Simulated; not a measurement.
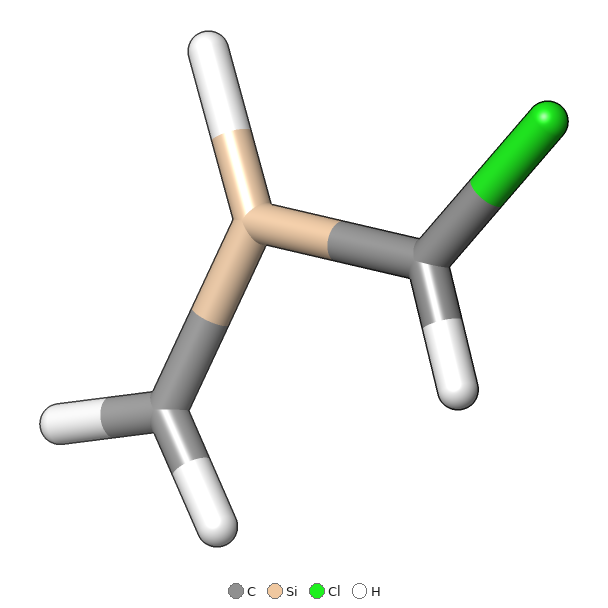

The species has charge +1 and is a spin singlet. The geometry was computed by an optimisation with PBE0-D4/def2-TZVP. No frequency run is at hand to confirm it as a minimum. Properties computed with RKS PBE0-D4/def2-TZVPP.

Predict the main results.

The species is C2H4ClSi(+).
- HOMO energy (Kohn–Sham orbital): −12.76 eV
- LUMO energy (Kohn–Sham orbital): −9.70 eV
- HOMO–LUMO gap: 3.06 eV
- dispersion correction: −13.2 kJ/mol

The PBE0-D4/def2-TZVPP run behind this (8 atoms in its input) needed 1.4 s of wall time on 2 threads of AMD EPYC 9B45. The host was shared with other jobs. The program was a development build.
